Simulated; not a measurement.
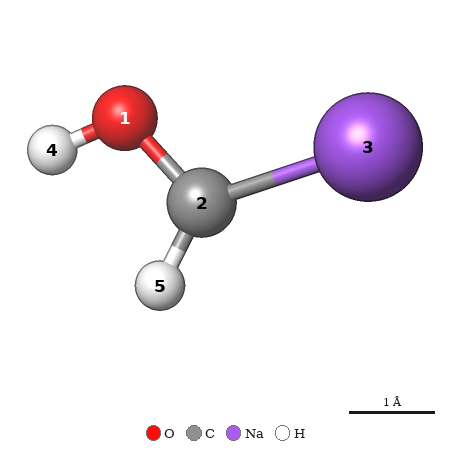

The view is orthographic, and the bar gives the scale. State: neutral, doublet. Computed geometry: PBE0-D4/def2-TZVP optimisation. No frequency run is at hand to confirm it as a minimum.

Give an XYZ file in the frame of the picture: x to the right, y up, z towards the viewer, origin at the mean of the atomic positions.

```xyz
5
CH2NaO
O   -0.67   0.74  -0.32
C    0.24  -0.26   0.01
Na   2.22   0.40   0.86
H   -1.53   0.36  -0.51
H   -0.25  -1.25  -0.04
```

The PBE0-D4/def2-TZVP relaxation behind this (5 atoms in its input) took 51 s of wall time on 2 threads of Arm Neoverse V2. The host was shared, and the program was a development build.
